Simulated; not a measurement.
```sh
dft run in.yaml --threads 2 --pin off --events-out ev --progress --plain --max-ram 4352MiB
```

```yaml
crystal:
  periodic: [false, false, false]
  atoms:
    - {symbol: N, position_ang: [-0.599908, 0.768958, 1.850199]}
    - {symbol: C, position_ang: [-0.026183, 0.428571, 0.876478]}
    - {symbol: Si, position_ang: [0.915244, -0.366236, -0.494461]}
    - {symbol: S, position_ang: [-0.628308, -0.371796, -2.015502]}
    - {symbol: H, position_ang: [-0.813624, 0.398251, 2.763053]}
    - {symbol: H, position_ang: [1.751733, 0.844107, -0.786719]}
    - {symbol: H, position_ang: [-0.598953, -1.701854, -2.193050]}
basis:
  gaussian: {orbitals: def2-TZVPP}
hamiltonian: {xc: pbe, dispersion: d4}
```

What structure does this define?

It has 7 atoms: 1 carbon, 3 hydrogen, 1 nitrogen, 1 sulfur and 1 silicon (CH₃NSSi). The point group is C1. Coordination, clear cases only: 1 N bent; 1 Si trigonal pyramidal; 1 S bent.

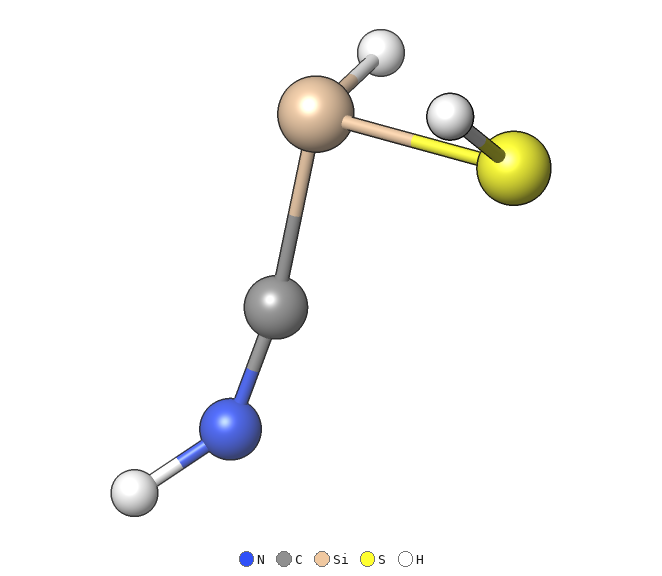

The PBE-D4/def2-TZVPP run behind this (7 atoms in its input) took 2 s of wall time on 2 threads of Arm Neoverse V1. The host was shared, and the program was a development build.
